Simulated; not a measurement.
# CH$_{2}$OSSi: what the fields show

Input

```
crystal:
  periodic: [false, false, false]
  atoms:
    - {symbol: C, position_ang: [0.597155, -0.379031, -1.411484]}
    - {symbol: Si, position_ang: [-0.579019, -1.170502, -0.551107]}
    - {symbol: O, position_ang: [-1.191671, -0.948807, 0.951999]}
    - {symbol: S, position_ang: [-0.386889, -0.192689, 2.210642]}
    - {symbol: H, position_ang: [1.075561, -0.442598, -2.380153]}
    - {symbol: H, position_ang: [-0.258220, 1.019676, 1.635256]}
basis:
  gaussian: {orbitals: def2-TZVPP}
hamiltonian: {xc: pbe0, dispersion: d4}
output: {orbitals: {seedname: orbitals}}
```

Run with:

```sh
dft run in.yaml --threads 2 --pin off --events-out ev --progress --plain --max-ram 4352MiB
```

Geometry: PBE0-D4/def2-TZVP.

All numbers below come from RKS PBE0-D4/def2-TZVPP.

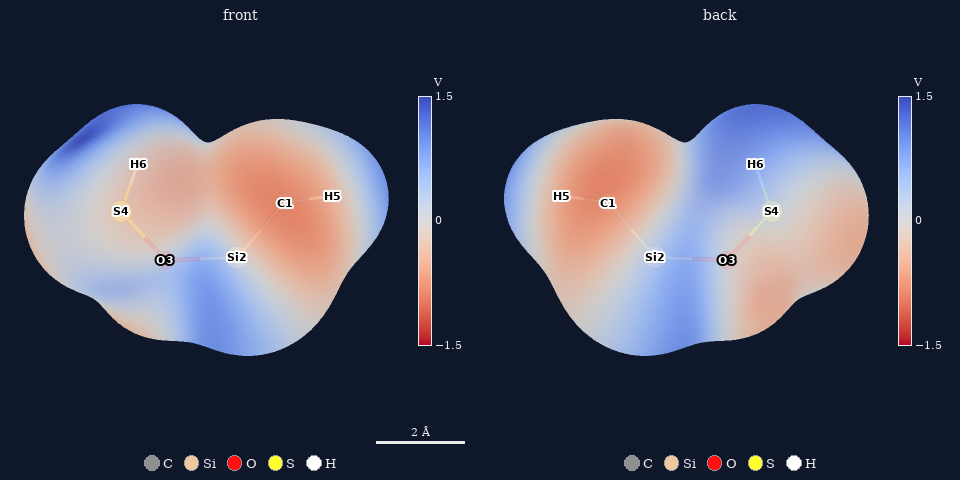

Figure 1. The molecular electrostatic potential painted on the density surface at 0.001 e/bohr³, seen from the front and from behind; red is negative and blue positive.

Which sites attract a positive test charge, and which a negative one?

A positive charge is drawn to the negative regions and a negative charge to the positive ones. The most negative region (about −0.8 V) lies over C1 and Si2, the most positive (about +1.4 V) over S4.

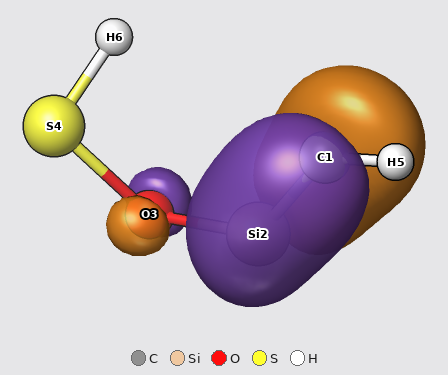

Figure 2. The HOMO at ±0.15 Å⁻³ᐟ² (orange and purple are the two phases), seen at a tilt.

Describe this orbital and give its energy.

By Hirshfeld shares it lies mainly on C1 (about 55 %) and Si2 (about 35 %); π-bonding across C1–Si2. Its energy is −6.71 eV.

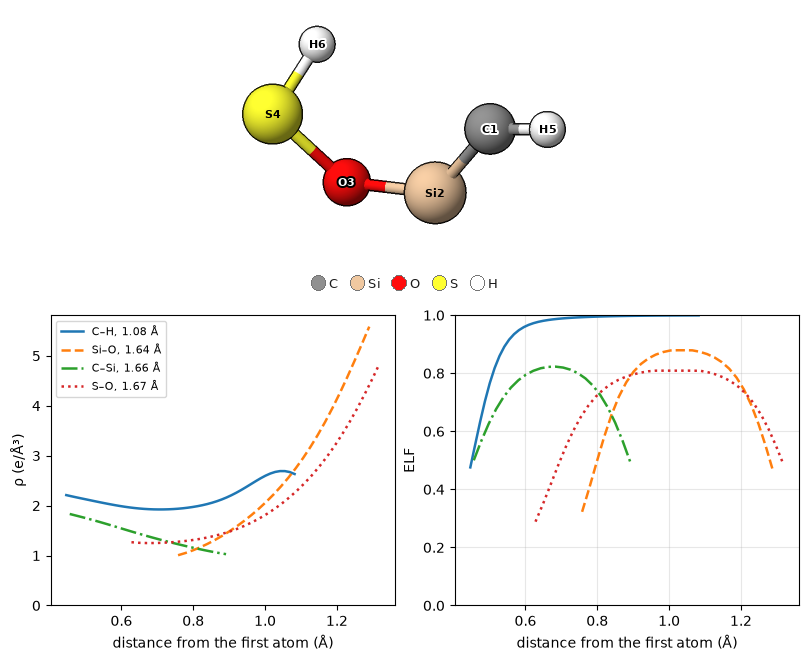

Figure 3. Electron density and ELF along straight lines between neighbouring atoms. The curves leave out the atomic cores. The structure is drawn too.

What kind of bonding do the profiles show?

C–H (1.08 Å): ρ at the midpoint is about 2.1 e/Å³; the ELF climbs to about 1 towards the hydrogen, as it does in any bond to H (a covalent bond by its length).
Si–O (1.64 Å): the density is about 1.2 e/Å³ at the midpoint; the ELF peaks at about 0.90 between the atoms; a polar covalent bond.
C–Si (1.66 Å): ρ at the midpoint is about 1.1 e/Å³; the ELF peaks at about 0.80 between the atoms: localised, covalent bonding.
S–O (1.67 Å): ρ at the midpoint is about 1.4 e/Å³; the ELF peaks at about 0.80 between the atoms; a polar covalent bond.

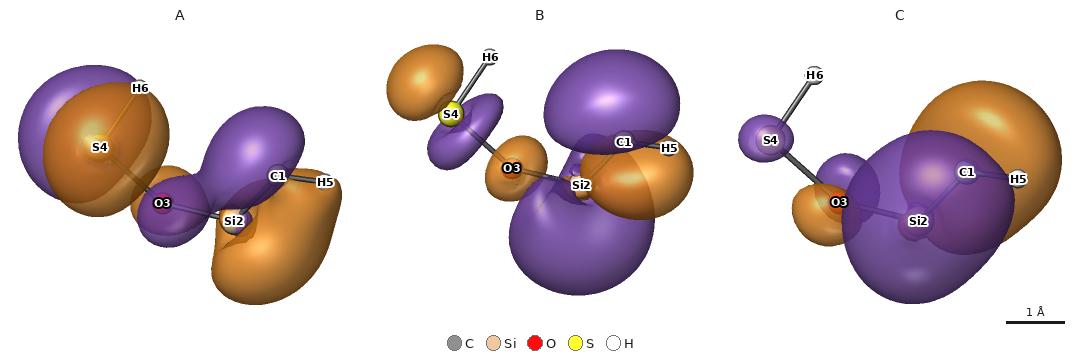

Figure 4. Three frontier orbitals at ±0.08 Å⁻³ᐟ² (orange and purple are the two phases), in no order.

Order the three orbitals by energy and name them.

A is the HOMO−1 (−7.20 eV). By Hirshfeld shares it lies mainly on S4 (about 55 %), Si2 (about 20 %), C1 (about 15 %) and O3 (about 10 %). C is the HOMO (−6.71 eV). Its weight (Hirshfeld) is mainly on C1 (about 55 %) and Si2 (about 35 %); π-bonding across C1–Si2. B is the LUMO (−3.65 eV). By Hirshfeld shares it lies mainly on Si2 (about 40 %), C1 (about 40 %), S4 (about 10 %) and O3 (about 5 %).

What is the HOMO–LUMO gap?

3.06 eV between the orbital energies.

Timing: a run of the PBE0-D4/def2-TZVPP calculation behind this (6 atoms in its input) took 4.4 s on 2 threads of Intel Xeon Platinum 8259CL. The host was shared, and the program was a development build.
